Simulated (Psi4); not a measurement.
**C2H6O (ethanol): PBE0/cc-pVDZ**

What is the vertical ionisation energy of C2H6O (ethanol) at PBE0/cc-pVDZ? 

The results are computed with Psi4 1.11.

### 1 The structure to begin with

C2H6O: 9 atoms, total charge 0, spin state singlet. As SMILES, `CCO`. The shape is that of a PBE0-D4/def2-TZVP optimisation. This is one conformer, not always the lowest.

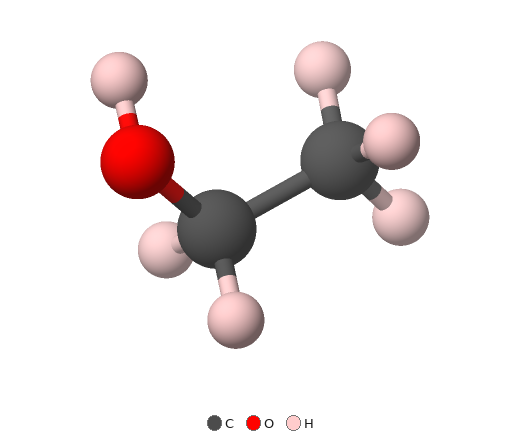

Viewed from a chosen angle; carbon dark grey, oxygen red, hydrogen pink.

### 2 Energy and forces at PBE0/cc-pVDZ

Input file calc.in:

```
memory 1600 MB

molecule {
  C     -0.536400     0.571600    -0.468400
  C      0.307400    -0.600000    -0.015300
  O      1.205500    -0.261400     1.021600
  H     -1.182000     0.285400    -1.302900
  H      0.097600     1.400900    -0.789000
  H     -1.181600     0.928100     0.340800
  H      0.932300    -0.956600    -0.837500
  H     -0.337800    -1.437600     0.285600
  H      0.695000     0.069600     1.765000
  units angstrom
  symmetry c1
}

set basis cc-pVDZ
set reference rks
set puream true
set e_convergence 1e-09
set d_convergence 1e-08
set scf_type pk
set dft_radial_points 99
set dft_spherical_points 590

e, wfn = gradient('pbe0', return_wfn=True)
oeprop(wfn, 'WIBERG_LOWDIN_INDICES', 'QUADRUPOLE', 'MULLIKEN_CHARGES')
print_variables()
```

Command:

```console
$ psi4 -i calc.in -o calc.out -n 1
```

calc.out:

```text
[...]
  Running in c1 symmetry.
[...]
  Nuclear repulsion =   81.967640095839926
[...]
  Multiplicity = 1
[...]
  Nalpha       = 13
  Nbeta        = 13
[...]
    Number of basis functions: 72
[...]
   @RKS iter   1:  -154.62453423460127   -2.69701e-01   9.65143e-03 DIIS/ADIIS
[...]
   @RKS iter  10:  -154.86320825795286   -7.38964e-12   9.30563e-09 DIIS
[...]
    Orbital Energies [Eh]
    ---------------------
    Doubly Occupied:
       1A    -19.202822     2A    -10.270250     3A    -10.222748
       4A     -1.041881     5A     -0.767957     6A     -0.639086
       7A     -0.511701     8A     -0.462672     9A     -0.442981
      10A     -0.389410    11A     -0.377586    12A     -0.329530
      13A     -0.275059
[...]
  @RKS Final Energy:  -154.86320825795286
   => Energetics <=
    Nuclear Repulsion Energy =             81.9676400958399256
    One-Electron Energy =                -372.1248440918042775
    Two-Electron Energy =                 151.6454413757731174
    DFT Exchange-Correlation Energy =     -16.3514456377616462
    Empirical Dispersion Energy =           0.0000000000000000
    VV10 Nonlocal Energy =                  0.0000000000000000
    Total Energy =                       -154.8632082579528628
[...]
  -Total Gradient:
     Atom            X                  Y                   Z
    ------   -----------------  -----------------  -----------------
       1       -0.002137675264     0.004070895959    -0.000200947332
       2       -0.001144506278    -0.005813187107    -0.007097089775
       3       -0.004971242776     0.001255509229     0.004252755420
       4        0.003658332397     0.001016166242     0.004366938848
       5       -0.003367296204    -0.004488988913     0.001405316934
       6        0.003348054293    -0.001929743530    -0.004185995906
       7       -0.003236701873     0.002082960405     0.004332446291
       8        0.004006890677     0.004811340993    -0.000573781091
       9        0.003840920165    -0.001004013620    -0.002299385026
[...]
 Multipole Moments:
 ------------------------------------------------------------------------------------
     Multipole            Electronic (a.u.)      Nuclear  (a.u.)        Total (a.u.)
 ------------------------------------------------------------------------------------
 L = 1.  Multiply by 2.5417464519 to convert [e a0] to [Debye]
 Dipole X            :          2.2135343           -2.8109399           -0.5974056
 Dipole Y            :         -0.6948397            0.7876083            0.0927686
 Dipole Z            :          1.7659253           -1.7214091            0.0445162
 Magnitude           :                                                    0.6062023
 L = 2.  Multiply by 1.3450342976 to convert [e a0^2] to [Debye ang]
 Quadrupole XX       :        -74.1378016           57.9492376          -16.1885641
 Quadrupole XY       :         23.9010146          -23.5441685            0.3568461
[...]
```

Run time: 15 s. Hardware: 1 thread of Intel Xeon 6975P-C (Granite Rapids), shared host; peak memory 0.82 GiB.

### 3 The doublet cation: a single-point energy at UPBE0/cc-pVDZ

Input file c2h6o.xyz:

```xyz
9
C2H6O
C     -0.536400     0.571600    -0.468400
C      0.307400    -0.600000    -0.015300
O      1.205500    -0.261400     1.021600
H     -1.182000     0.285400    -1.302900
H      0.097600     1.400900    -0.789000
H     -1.181600     0.928100     0.340800
H      0.932300    -0.956600    -0.837500
H     -0.337800    -1.437600     0.285600
H      0.695000     0.069600     1.765000
```

Input file run.py:

```python
import psi4

psi4.set_memory(1600000000)
psi4.set_num_threads(1)
psi4.core.set_output_file('psi4.out', False)

with open('c2h6o.xyz') as f:
    atoms = ''.join(f.readlines()[2:])
molecule = psi4.geometry('1 2\n' + atoms + 'symmetry c1\nno_reorient\nno_com')

psi4.set_options({
    'basis': 'cc-pVDZ',
    'reference': 'uks',
    'puream': True,
    'e_convergence': 1e-09,
    'd_convergence': 1e-08,
    'scf_type': 'pk',
    'dft_radial_points': 99,
    'dft_spherical_points': 590,
    'maxiter': 200,
})

E, wfn = psi4.energy("PBE0", return_wfn=True)
psi4.oeprop(wfn, "QUADRUPOLE", "LOWDIN_CHARGES", "WIBERG_LOWDIN_INDICES", title="PBE0")
print('E =', round(E, 9))
for k, v in sorted(psi4.core.scalar_variables().items()):
    print(f'{k:45s} {v:18.10f}')
```

Command:

```console
$ python run.py
```

psi4.out:

```text
[...]
  Running in c1 symmetry.
[...]
  Nuclear repulsion =   81.967640095839926
[...]
  Multiplicity = 2
[...]
  Nalpha       = 13
  Nbeta        = 12
[...]
    Number of basis functions: 72
[...]
   @UKS iter   1:  -154.34847254706702    6.36050e-03   7.06313e-03 DIIS/ADIIS
[...]
   @UKS iter  16:  -154.48592078954749   -2.41585e-12   4.49062e-09 DIIS
[...]
   @S^2 Observed:                7.542116499E-01
[...]
    Orbital Energies [Eh]
    ---------------------
    Alpha Occupied:
       1A    -19.632881     2A    -10.564141     3A    -10.472498
       4A     -1.435590     5A     -1.052935     6A     -0.932791
       7A     -0.839172     8A     -0.780408     9A     -0.765531
      10A     -0.685268    11A     -0.639027    12A     -0.629391
      13A     -0.602487
    Alpha Virtual:
      14A     -0.180026    15A     -0.117126    16A     -0.094157
      17A     -0.084323    18A     -0.057590    19A     -0.035761
      20A     -0.031857    21A      0.003008    22A      0.193297
      23A      0.213443    24A      0.234460    25A      0.249659
[...]
  @UKS Final Energy:  -154.48592078954749
   => Energetics <=
    Nuclear Repulsion Energy =             81.9676400958399256
    One-Electron Energy =                -364.2590758015593906
    Two-Electron Energy =                 143.8654591790661925
    DFT Exchange-Correlation Energy =     -16.0599442628942342
    Empirical Dispersion Energy =           0.0000000000000000
    VV10 Nonlocal Energy =                  0.0000000000000000
    Total Energy =                       -154.4859207895474924
[...]
 Multipole Moments:
 ------------------------------------------------------------------------------------
     Multipole            Electronic (a.u.)      Nuclear  (a.u.)        Total (a.u.)
 ------------------------------------------------------------------------------------
 L = 1.  Multiply by 2.5417464519 to convert [e a0] to [Debye]
 Dipole X            :        -13.5974209           13.7827175            0.1852966
 Dipole Y            :          3.4065250           -3.7261620           -0.3196370
 Dipole Z            :         -8.1501623            8.9433179            0.7931556
 Magnitude           :                                                    0.8749848
 L = 2.  Multiply by 1.3450342976 to convert [e a0^2] to [Debye ang]
 Quadrupole XX       :        -76.7365037           64.9516190          -11.7848847
 Quadrupole XY       :         25.1487935          -25.4342731           -0.2854796
[...]
```

On the terminal:

```text
E = -154.48592079
CURRENT ENERGY                                   -154.4859207895
CURRENT REFERENCE ENERGY                         -154.4859207895
DD SOLVATION ENERGY                                 0.0000000000
DFT FUNCTIONAL TOTAL ENERGY                      -154.4859207895
DFT TOTAL ENERGY                                 -154.4859207895
DFT VV10 ENERGY                                     0.0000000000
DFT XC ENERGY                                     -16.0599442629
GRID ELECTRONS ALPHA                               12.9999996329
GRID ELECTRONS BETA                                11.9999996641
GRID ELECTRONS TOTAL                               24.9999992970
NUCLEAR REPULSION ENERGY                           81.9676400958
ONE-ELECTRON ENERGY                              -364.2590758016
PCM POLARIZATION ENERGY                             0.0000000000
PE ENERGY                                           0.0000000000
SCF ITERATION ENERGY                             -154.4859207895
SCF ITERATIONS                                     16.0000000000
SCF TOTAL ENERGY                                 -154.4859207895
TWO-ELECTRON ENERGY                               143.8654591791
XC GRID RADIAL POINTS                              99.0000000000
XC GRID SPHERICAL POINTS                          590.0000000000
XC GRID TOTAL POINTS                           497108.0000000000
```

It took 25 s on 1 thread of Intel Xeon 6975P-C (Granite Rapids), shared host; peak memory 0.81 GiB.

### 4 Summary of results

Level: PBE0/cc-pVDZ.

| quantity | value |
| --- | --- |
| singlet C2H6O: total energy | -154.86321 Eh |
| singlet C2H6O: dipole moment | 1.54 D |
| singlet C2H6O: HOMO energy | -7.48 eV |
| singlet C2H6O: LUMO energy | 1.86 eV |
| singlet C2H6O: HOMO–LUMO gap | 9.34 eV |
| singlet C2H6O: largest force on an atom | 0.475 eV/Å |
| doublet cation: total energy | -154.48592 Eh |
| doublet cation: HOMO energy (highest over α and β) | -16.32 eV |
| doublet cation: LUMO energy (lowest over α and β) | -12.99 eV |
| doublet cation: ⟨S²⟩ | 0.754 |
| vertical ionisation energy (to the doublet cation) | 10.267 eV |

In words: The vertical ionisation energy comes to 10.27 eV (991 kJ/mol). The largest force (singlet C2H6O) is 0.48 eV/Å: the shape isn't a stationary point for this species at this level. −ε(HOMO) before ionisation, 7.48 eV, is 2.78 eV below this ionisation energy. Mulliken charges (singlet C2H6O) run from -0.28 on O3 to +0.14 on H9.
